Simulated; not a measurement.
## Molecular dynamics, with input and output: C3H7NO (part 2 of 2)

The same run, continued: C3H7NO, SMILES COC=CN; UKS revPBE-d3bj/def2-SVP. The geometry comes from this level: PBE0-D4/def2-TZVP.

Geometry of the input (Å):
```
C  -0.6555  0.8124  1.6469
O  -0.0054  1.4584  0.5867
C  0.3591  0.6743  -0.4596
C  0.1313  -0.6305  -0.6144
N  0.4123  -1.3481  -1.7886
H  -0.8743  1.5745  2.3934
H  -1.5928  0.3475  1.3154
H  -0.0179  0.0391  2.0941
H  0.8626  1.2600  -1.2220
H  -0.3741  -1.2086  0.1500
H  0.8863  -2.2223  -1.6087
H  0.9454  -0.8118  -2.4591
```

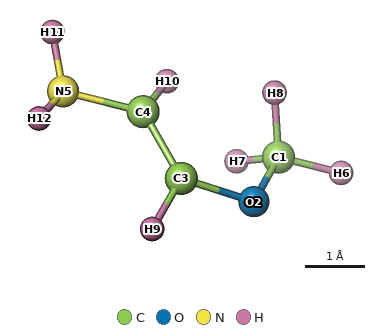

*The geometry at step 13 of the log (ball-and-stick view, seen at a tilt; atoms are numbered from 1 in the order of the input).*

**Trajectory as extended XYZ, continued**
```
12
Properties=species:S:1:pos:R:3:forces:R:3 step=6 time_fs=12.0 energy=-6753.95562 temperature=325.4
C    -0.6890    0.7153    1.6180    0.0200   1.6592  -1.6780
O    -0.0022    1.4981    0.5735   -0.0049  -0.6454   0.8061
C     0.4158    0.7459   -0.5032   -1.5921  -2.4377   1.6139
C     0.1414   -0.6189   -0.5680    1.8810   2.9933  -3.1335
N     0.3577   -1.3514   -1.7550   -0.2141  -0.6426   0.1819
H    -0.7935    1.4116    2.4256   -0.2770   0.8289   0.9433
H    -1.6886    0.3850    1.2741   -0.0267  -0.1560  -0.1947
H    -0.1294   -0.1206    1.9899    0.8488  -1.0269   0.2231
H     0.9251    1.2706   -1.2832    0.1917   0.9340  -0.8342
H     0.1132   -1.1884    0.2871   -1.0110  -1.6098   2.3918
H     0.7338   -2.2767   -1.5501    0.0580  -0.3080  -0.0212
H     0.9853   -0.9214   -2.4290    0.1262   0.4110  -0.2984
12
Properties=species:S:1:pos:R:3:forces:R:3 step=7 time_fs=14.0 energy=-6754.14371 temperature=425.3
C    -0.6909    0.7123    1.6071   -0.1060   1.7154  -0.6064
O    -0.0012    1.5011    0.5766   -0.1125  -0.7569   0.9831
C     0.4175    0.7406   -0.5063   -0.7959  -0.5973   0.7222
C     0.1593   -0.6168   -0.5733    1.4607   1.3158  -0.1961
N     0.3462   -1.3527   -1.7471    1.0196  -1.4693  -0.7739
H    -0.8240    1.3609    2.4943    0.0016   0.3265  -0.1712
H    -1.7075    0.4141    1.2399    0.4126  -0.2728   0.0334
H    -0.0938   -0.1286    1.9646    0.2568  -0.6111  -0.0144
H     0.8969    1.3765   -1.2859   -0.4303  -0.3211   0.1170
H     0.0812   -1.1830    0.3745   -0.6868  -0.0166  -0.5075
H     0.7266   -2.3126   -1.5521   -0.3677   0.8052  -0.1786
H     1.0001   -0.9238   -2.4472   -0.6522  -0.1178   0.5925
12
Properties=species:S:1:pos:R:3:forces:R:3 step=8 time_fs=16.0 energy=-6753.98823 temperature=342.3
C    -0.6931    0.7147    1.5943    0.4227   1.0220   0.7808
O    -0.0005    1.5024    0.5820   -0.1683  -0.7968   1.0669
C     0.4166    0.7334   -0.5071   -0.2631   1.3266   0.1087
C     0.1818   -0.6104   -0.5793    0.7162  -0.0762   1.5719
N     0.3375   -1.3581   -1.7414    1.0044  -1.2577  -0.9856
H    -0.8544    1.3227    2.5565    0.2893  -0.1137  -1.2337
H    -1.7106    0.4328    1.2069    0.5039  -0.3927   0.1494
H    -0.0483   -0.1601    1.9388   -0.7144   0.4495  -0.3229
H     0.8521    1.4703   -1.2841   -0.6735  -1.3828   0.6673
H     0.0229   -1.1783    0.4425   -0.1994   0.7857  -2.2835
H     0.7054   -2.3176   -1.5609   -0.2810   0.5832  -0.0564
H     0.9899   -0.9307   -2.4427   -0.6369  -0.1472   0.5371
12
Properties=species:S:1:pos:R:3:forces:R:3 step=9 time_fs=18.0 energy=-6754.02562 temperature=366.6
C    -0.6939    0.7205    1.5839    0.8049   0.2943   1.0541
O    -0.0001    1.5018    0.5900   -0.1178  -0.6653   0.9729
C     0.4148    0.7304   -0.5075   -0.3405   2.0923   0.3464
C     0.2067   -0.6042   -0.5802    0.0908  -0.5596   1.3666
N     0.3315   -1.3670   -1.7385   -0.1453  -0.1869  -0.2873
H    -0.8738    1.2801    2.5715    0.3762   0.0548  -1.2800
H    -1.6944    0.4364    1.1796    0.2125  -0.4808   0.1196
H    -0.0301   -0.1744    1.9006   -1.0284   0.7634  -0.2627
H     0.7814    1.5112   -1.2568   -0.3033  -1.4213   0.2613
H    -0.0432   -1.1434    0.4232    0.0842   0.5614  -2.0714
H     0.6734   -2.3003   -1.5718    0.2017  -0.7612   0.2291
H     0.9554   -0.9433   -2.4176    0.1651   0.3088  -0.4486
12
Properties=species:S:1:pos:R:3:forces:R:3 step=10 time_fs=20.0 energy=-6754.17097 temperature=450.5
C    -0.6922    0.7272    1.5769    0.6493  -0.3081   0.0494
O    -0.0001    1.4995    0.6003    0.0399  -0.3448   0.6356
C     0.4120    0.7341   -0.5069   -0.8220   1.2548   1.4263
C     0.2319   -0.5998   -0.5768    0.1392   0.1627  -0.7378
N     0.3252   -1.3764   -1.7363   -0.5175   0.1773   0.2205
H    -0.8789    1.2395    2.5375    0.1914   0.7349  -0.2112
H    -1.6700    0.4217    1.1569   -0.1394  -0.4471   0.0569
H    -0.0513   -0.1595    1.8523   -0.5529   0.1673   0.0853
H     0.6990    1.4976   -1.2194    0.4528  -0.2502  -1.0227
H    -0.1061   -1.0870    0.3244   -0.3147  -0.6302   0.1981
H     0.6491   -2.3121   -1.5741    0.3190  -0.9055   0.2358
H     0.9271   -0.9440   -2.4097    0.5549   0.3891  -0.9361
12
Properties=species:S:1:pos:R:3:forces:R:3 step=11 time_fs=22.0 energy=-6754.03720 temperature=398.7
C    -0.6883    0.7330    1.5701   -0.2269  -0.4591  -1.2245
O     0.0000    1.4964    0.6122    0.2665   0.0355   0.0555
C     0.4065    0.7419   -0.5016   -0.9487   0.3834   2.0249
C     0.2576   -0.5949   -0.5757    0.4785   0.7855  -2.3623
N     0.3174   -1.3854   -1.7334    0.6725  -0.1590  -0.4582
H    -0.8766    1.2270    2.4954   -0.1034   1.3261   1.0067
H    -1.6509    0.3897    1.1363   -0.2278  -0.2045   0.1062
H    -0.0937   -0.1381    1.8071    0.4165  -0.9738   0.5689
H     0.6339    1.4745   -1.2211    0.8707   0.6974  -1.7824
H    -0.1811   -1.0546    0.2330   -1.0118  -1.5666   2.1489
H     0.6369   -2.3587   -1.5673   -0.0145   0.5524  -0.0521
H     0.9200   -0.9299   -2.4376   -0.1718  -0.4173  -0.0316
12
Properties=species:S:1:pos:R:3:forces:R:3 step=12 time_fs=24.0 energy=-6754.12976 temperature=428.3
C    -0.6852    0.7372    1.5593   -0.9308  -0.4812  -0.1661
O     0.0008    1.4934    0.6243    0.4945   0.3384  -0.6019
C     0.3980    0.7509   -0.4899   -0.2958   1.4116   0.2445
C     0.2848   -0.5874   -0.5822   -1.4923  -1.0696   0.1762
N     0.3114   -1.3948   -1.7319    1.2375   0.0502  -0.9471
H    -0.8782    1.2654    2.4917   -0.0346   0.6888   0.2928
H    -1.6405    0.3499    1.1197   -0.1399   0.1586   0.2065
H    -0.1202   -0.1541    1.7837    0.6395  -0.9086   0.7684
H     0.6019    1.4781   -1.2911    0.5113  -0.3502  -0.2073
H    -0.2951   -1.0821    0.2238    0.6095  -0.0733  -0.0795
H     0.6241   -2.3842   -1.5624   -0.0864   1.0704  -0.1446
H     0.9063   -0.9317   -2.4668   -0.5126  -0.8350   0.4582
12
Properties=species:S:1:pos:R:3:forces:R:3 step=13 time_fs=26.0 energy=-6753.94756 temperature=312.3
C    -0.6851    0.7400    1.5480   -0.8579  -1.1575   1.7409
O     0.0028    1.4912    0.6350    0.6563   0.5638  -1.0934
C     0.3885    0.7645   -0.4773    0.2184   1.3798  -1.5132
C     0.3074   -0.5834   -0.5881   -2.9326  -1.7446   1.4247
N     0.3089   -1.4041   -1.7330    0.6778   0.9150  -0.5893
H    -0.8812    1.3301    2.4993    0.1264  -0.3372  -0.8532
H    -1.6355    0.3161    1.1110   -0.0482   0.4405   0.2342
H    -0.1223   -0.2048    1.7897    0.0503   0.4628   0.5535
H     0.5895    1.4682   -1.3692    0.2212  -0.9345   1.2061
H    -0.3860   -1.1126    0.2116    1.7870   0.7804  -1.0900
H     0.6081   -2.3687   -1.5631    0.1800   0.0925   0.0431
H     0.8730   -0.9655   -2.4785   -0.0787  -0.4610  -0.0635
12
Properties=species:S:1:pos:R:3:forces:R:3 step=14 time_fs=28.0 energy=-6753.83377 temperature=237.6
C    -0.6877    0.7390    1.5422   -0.5954  -1.5087   2.4700
O     0.0064    1.4903    0.6430    0.6933   0.6951  -1.3192
C     0.3796    0.7826   -0.4696    0.4429  -0.1622  -2.1010
C     0.3206   -0.5850   -0.5895   -3.0692  -0.9179   1.2244
N     0.3082   -1.4109   -1.7356   -0.1549   1.5297   0.0923
H    -0.8794    1.3821    2.4741    0.0693  -0.7773  -0.9486
H    -1.6323    0.2991    1.1113   -0.0673   0.5211   0.1578
H    -0.1225   -0.2380    1.8168   -0.2707   1.2504   0.2937
H     0.5856    1.4225   -1.4013    0.1947  -0.4558   1.3663
H    -0.4086   -1.1132    0.1575    1.7496   0.6862  -0.5944
H     0.5988   -2.3496   -1.5622    0.4308  -1.0685   0.2889
H     0.8365   -1.0170   -2.4927    0.5769   0.2080  -0.9303
12
Properties=species:S:1:pos:R:3:forces:R:3 step=15 time_fs=30.0 energy=-6753.92512 temperature=268.3
C    -0.6923    0.7331    1.5444   -0.2886  -1.3069   1.7408
O     0.0116    1.4912    0.6478    0.5984   0.6654  -1.3311
C     0.3722    0.8001   -0.4686    0.3408  -2.3856  -1.1635
C     0.3239   -0.5895   -0.5870   -1.5730   1.0592  -0.4105
N     0.3071   -1.4134   -1.7381    0.4564   0.5835  -0.3109
H    -0.8749    1.4045    2.4126   -0.2090  -0.4160   0.0292
H    -1.6316    0.3020    1.1176   -0.2097   0.3962   0.0110
H    -0.1330   -0.2233    1.8554   -0.1389   1.0168   0.1775
H     0.5891    1.3592   -1.3811    0.4603   0.7901   0.1393
H    -0.3641   -1.0874    0.0805    0.2165  -0.4517   1.2876
H     0.6061   -2.3715   -1.5502    0.0861  -0.0942   0.1072
H     0.8221   -1.0607   -2.5426    0.2607   0.1431  -0.2768
12
Properties=species:S:1:pos:R:3:forces:R:3 step=16 time_fs=32.0 energy=-6753.75236 temperature=200.4
C    -0.6978    0.7231    1.5521   -0.2739  -0.4554   0.2216
O     0.0184    1.4936    0.6495    0.4112   0.4173  -1.1494
C     0.3659    0.8101   -0.4713    0.1091  -3.7930   0.0359
C     0.3221   -0.5907   -0.5857    0.0796   2.6698  -2.1452
N     0.3072   -1.4144   -1.7414    1.2049  -0.3532  -1.0243
H    -0.8784    1.4109    2.3520   -0.5422   0.4236   1.2879
H    -1.6390    0.3201    1.1243   -0.2811   0.1613  -0.1028
H    -0.1489   -0.1695    1.9008    0.3954  -0.0829   0.3194
H     0.6102    1.3260   -1.3554    0.7506   1.7039  -1.1039
H    -0.3112   -1.0789    0.0526   -1.2997  -1.6107   2.9018
H     0.6167   -2.3970   -1.5340   -0.2516   0.9663  -0.1378
H     0.8176   -1.0991   -2.6032   -0.3022  -0.0469   0.8967
12
Properties=species:S:1:pos:R:3:forces:R:3 step=17 time_fs=34.0 energy=-6754.02481 temperature=356.0
C    -0.7042    0.7115    1.5607   -0.6500   1.3338  -0.0214
O     0.0261    1.4971    0.6484    0.1372  -0.0455  -0.7287
C     0.3598    0.8079   -0.4739    0.5633  -2.5970  -1.1728
C     0.3206   -0.5832   -0.5914   -1.6310   0.7144  -0.2894
N     0.3107   -1.4164   -1.7475    0.8865  -0.2596  -0.6626
H    -0.9027    1.4337    2.3405   -0.4703   0.2251   0.9991
H    -1.6572    0.3444    1.1272   -0.0888  -0.0769  -0.0839
H    -0.1497   -0.1188    1.9586    0.7492  -0.9529   0.4632
H     0.6602    1.3580   -1.3720    0.2462   0.7413   0.2161
H    -0.3080   -1.1322    0.1359    0.6659   0.0718   0.4622
H     0.6177   -2.3855   -1.5231   -0.1805   0.6267  -0.0888
H     0.8016   -1.1393   -2.6296   -0.2277   0.2188   0.9071
12
Properties=species:S:1:pos:R:3:forces:R:3 step=18 time_fs=36.0 energy=-6754.01475 temperature=371.7
C    -0.7127    0.7042    1.5691   -0.3217   2.1346   1.0186
O     0.0342    1.5004    0.6455   -0.1905  -0.6097  -0.2471
C     0.3556    0.7973   -0.4803    1.0798  -0.6082  -1.9907
C     0.3139   -0.5734   -0.5980   -2.2657  -1.1392   0.7259
N     0.3166   -1.4190   -1.7555   -0.2568   0.6727   0.6873
H    -0.9451    1.4651    2.3674   -0.0814  -0.6242  -0.1123
H    -1.6789    0.3659    1.1268    0.2402  -0.2751   0.0215
H    -0.1217   -0.1045    2.0344    0.0387  -0.2739  -0.0894
H     0.7198    1.4186   -1.3804   -0.3961  -0.4473   1.3596
H    -0.2793   -1.1829    0.2372    1.5470   1.1921  -1.3291
H     0.6118   -2.3500   -1.5155    0.2011  -0.7723   0.2264
H     0.7767   -1.1714   -2.6213    0.4054   0.7506  -0.2707
12
Properties=species:S:1:pos:R:3:forces:R:3 step=19 time_fs=38.0 energy=-6754.01952 temperature=391.1
C    -0.7223    0.7037    1.5809    0.3600   1.9775   1.5063
O     0.0418    1.5023    0.6420   -0.5045  -1.1049   0.1774
C     0.3548    0.7847   -0.4932    1.1388   0.8320  -1.3458
C     0.2999   -0.5673   -0.6023   -1.7063  -1.9481   0.4783
N     0.3218   -1.4199   -1.7616   -0.6238   0.6205   1.4667
H    -0.9908    1.4727    2.3901    0.1954  -0.8387  -0.6018
H    -1.6914    0.3769    1.1273    0.4399  -0.4277   0.0859
H    -0.0922   -0.1006    2.1070   -0.7510   0.4997  -0.7519
H     0.7645    1.4622   -1.3366   -0.5979  -0.8669   1.1361
H    -0.1911   -1.1880    0.2879    1.1860   1.2402  -1.6370
H     0.6135   -2.3440   -1.4992    0.2461  -0.8382   0.1416
H     0.7673   -1.1747   -2.6234    0.6173   0.8548  -0.6558
12
Properties=species:S:1:pos:R:3:forces:R:3 step=20 time_fs=40.0 energy=-6754.21543 temperature=507.1
C    -0.7307    0.7096    1.5976    0.8132   1.4902   0.7567
O     0.0483    1.5015    0.6389   -0.7371  -1.3902   0.5321
C     0.3577    0.7748   -0.5104    0.5526   0.9666   0.3894
C     0.2802   -0.5674   -0.6050   -0.3842  -1.1969  -1.1015
N     0.3254   -1.4190   -1.7637    0.2015  -0.2885   0.7494
H    -1.0291    1.4481    2.3897    0.1798  -0.2210  -0.2581
H    -1.6871    0.3716    1.1310    0.4153  -0.5220   0.0537
H    -0.0913   -0.0775    2.1511   -0.8418   0.4885  -0.8962
H     0.7863    1.4728   -1.2491   -0.1746  -0.2560  -0.2629
H    -0.0570   -1.1455    0.2760    0.0529   0.1288  -0.2176
H     0.6247   -2.3701   -1.4775   -0.0653   0.5055  -0.4128
H     0.7816   -1.1453   -2.6506   -0.0123   0.2951   0.6677
```

**Summary**

- outcome: finished
- mean temperature over the second half: 357 K
- trajectory: 20 steps, 40 fs
- ensemble: nvt_nose_hoover
- temperature in the input: 700 K
- time step: 2 fs
- potential energy (last step): −6754.2155 eV
- mean-field energy (last step): −6753.6663 eV
- dispersion energy (last step): −0.5492 eV
- SCF solution under orbital rotations (last step): stable
- largest force (length of the vector) (last step): 1.859 eV/Å
- dipole moment (last step): 1.85 D
- hardware: 4 threads of Arm Neoverse V1, 23 GiB of memory available, shared host
- wall time: 34 s (CPU time 2.1 min)
- peak memory: 0.17 GiB

So short a trajectory is not equilibrated. The mean temperature stays far from the 700 K of the thermostat over the second half: the run isn't equilibrated.
